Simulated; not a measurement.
# 1T-SrCl2 monolayer: dipole of the cell against applied field, fitted and tested on a withheld row

System: 1T-SrCl2 monolayer, 2 Cl and 1 Sr in the cell. Cell as run: a = 4.399, b = 4.399, c = 20.828 Å, angles 90.0, 90.0, 120.0°, 3 atoms. From the study “1T-SrCl2 monolayer in a perpendicular field”.

Method: plane-wave DFT, PBE-D3(BJ), built-in PAW; response to a field along the normal, atoms held. Semilocal functionals give gaps that are too small, and excitons are not included. Spin-orbit coupling is left out.

Results; the value marked ? is withheld:

| applied field (V/Å) | dipole of the cell (e·Å) |
| --- | --- |
| -0.05 | ? |
| 0 | 0.0000 |
| 0.05 | 0.0161 |
| 0.1 | 0.0321 |
| 0.2 | 0.0642 |
| 0.3 | 0.0964 |

Choose a law, fit it, and give the withheld dipole of the cell (applied field = -0.05 V/Å).

**Law.** In a weak field the induced dipole is proportional to the field, so the points should lie on a straight line whose intercept is the permanent dipole. In symbols, p = c0 + c1 F, with dipole of the cell in e·Å.

**Fit.** Least squares on 5 rows: the means are 0.13 for F and 0.04176 for the value; the sums about the means are Sxx = 0.058 and Sxy = 0.018631. So c1 = Sxy/Sxx = 0.321224 and c0 = 0.04176 − c1 × 0.13 = 8.6207e-7.

| applied field (V/Å) | computed | fit | computed − fit |
| --- | --- | --- | --- |
| 0 | 0.0000 | 0.00000 | 0.00000 |
| 0.05 | 0.0161 | 0.01606 | 0.00004 |
| 0.1 | 0.0321 | 0.03212 | -0.00002 |
| 0.2 | 0.0642 | 0.06425 | -0.00005 |
| 0.3 | 0.0964 | 0.09637 | 0.00003 |

The slope, 0.321 e Å²/V, is the response of the cell; times 14.40 eV Å it is a polarisability volume α of 4.63 Å³. Over the cell's area of 16.76 Å², 4πα/A = 3.47 Å, which in a slab model is d (1 − 1/ε).

**Prediction.** At applied field = -0.05 V/Å the law predicts -0.01606 e·Å. The computed value is -0.0161 e·Å, within one unit of its last digit of the prediction. The row lies beyond the fitted rows, so this is an extrapolation. The miss is of the size of the rounding of the printed values.

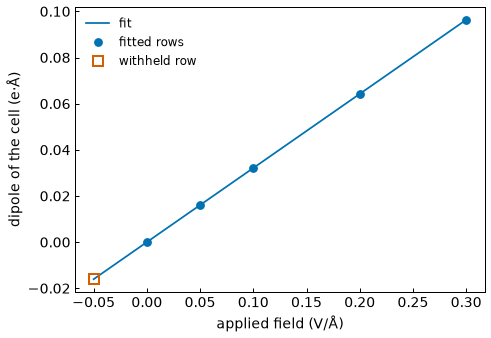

The rows, the fitted law and the withheld row.

Wall times in the study that this comes from, which may hold more runs than are used here (PBE-D3(BJ), SrCl2, 3 atoms, k-mesh 12×12×1, cutoff 420 eV):

| run | hardware | runs | wall time |
| --- | --- | --- | --- |
| SCF, bands and DOS | 2 threads of Arm Neoverse V2, shared host | 1 | 36 s |
| SCF and bands | 2 threads of Arm Neoverse V2, overloaded host | 3 | 27 to 31 s each |
| SCF and bands | 2 threads of Arm Neoverse V2, shared host | 1 | 25 s |
| SCF, bands and DOS | 2 threads of Arm Neoverse V2, overloaded host | 1 | 41 s |

[Hosts, paths, dates, database ids (printed as entryN), source tags and the programs' standing remarks are cut or masked in the printed files.]

[Maps of the electrostatic potential energy from the program leave out the sawtooth potential of an applied field or a dipole correction, so their vacuum need not be flat; planar profiles and work functions include it.]
